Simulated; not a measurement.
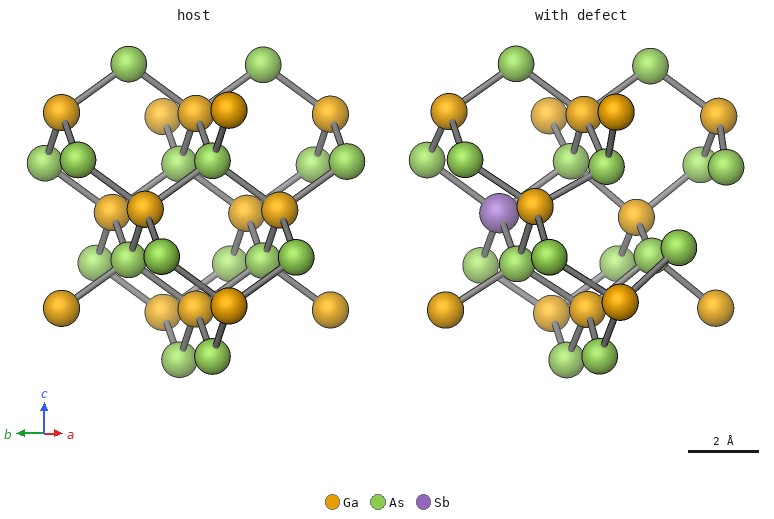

Left: perfect GaAs. Right: the same region with a pair of point defects, after relaxing the atoms in a supercell of 64 sites. Style: ball-and-stick. Shown: the atoms within 6.1 Å of one point, from a free direction.

These are results of DFT, PBEsol, PAW, plane waves, not measurements. Settings: plane-wave cutoff 420 eV; k-point mesh 1 × 1 × 1; mesh shifted by (0.25, 0.25, 0.25); no spin polarisation. Fermi-Dirac smearing of 0.01 eV. A uniform background neutralises the charged cell. The axes drawn are those of the host's conventional cell.

Which defect is it?

A gallium atom is replaced by antimony and a gallium atom is taken out (a vacancy), the two sites 5.7 Å apart.

The charge state of the cell is +1.

What does the relaxation do around it?

In the host the Ga atom has 4 As at 2.45 Å; the Sb atom ends with 4 As at 2.62 to 2.63 Å. Around the empty Ga site the host had 4 As at 2.45 Å; after relaxation the nearest atoms are 4 As at 1.94 to 2.19 Å. Of the host's atoms, an arsenic atom moves furthest from its site, by 0.51 Å.

Limits of the set-up: the cell is charged, on a uniform background, and energies carry no finite-size correction.

Cost: the PBEsol relaxation behind this (63 atoms in its input) took 8.1 s on one NVIDIA GB200 GPU, with 8 threads of Arm Neoverse V2. The command was `dft run in.yaml --threads 8 --pin off --max-ram 118750MiB --runs-dir r --events-out ev --progress --plain --backend cuda --devices 0, --max-vram 170GiB`. The machine was shared, and the program was a development build.
